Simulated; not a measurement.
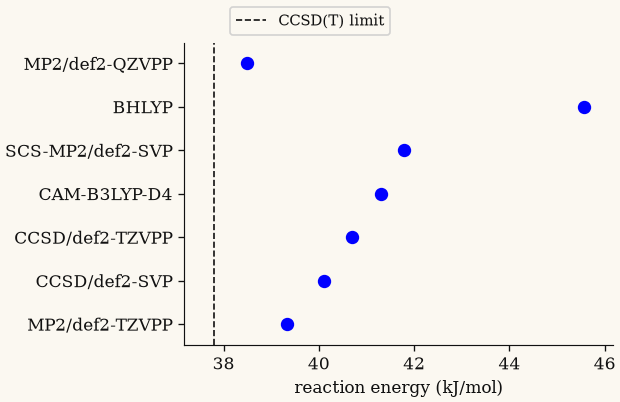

Electronic reaction energy of AlHOClF ([OH][Al]([F])[Cl]) + CH₅N (CN) → CH₄AlClFN (C[NH][Al]([F])[Cl]) + H₂O (O) (SMILES in brackets) at several levels (functionals in def2-TZVPP unless a basis is named), isolated molecules at PBE0-D4 triple-zeta geometries, minima by their frequencies, no zero-point or thermal terms. The line is frozen-core CCSD(T) at the basis limit (MP2 extrapolated from triple and quadruple zeta, plus CCSD(T) less MP2 in a smaller set). No dispersion term is added to BHLYP. The distance of MP2/def2-QZVPP, SCS-MP2/def2-SVP, CCSD/def2-TZVPP, CCSD/def2-SVP and MP2/def2-TZVPP to the limit includes basis error.

What do zero-point energy and temperature add?

Answer. Zero-point change −4.7 kJ/mol; at 298.15 K and 1 bar the CCSD(T) limit plus thermal terms gives an enthalpy of reaction of 36.3 and a free energy of 39.5 kJ/mol (harmonic PBE0-D4 modes, ideal gas).

Give the values.

Answer.
```tsv
level	kJ/mol	less CCSD(T) limit
MP2/def2-QZVPP	38.5	0.7
BHLYP	45.6	7.8
SCS-MP2/def2-SVP	41.8	4.0
CAM-B3LYP-D4	41.3	3.5
CCSD/def2-TZVPP	40.7	2.9
CCSD/def2-SVP	40.1	2.3
MP2/def2-TZVPP	39.3	1.5
CCSD(T) limit	37.8	0.0
```

Note: one conformer of each flexible molecule.
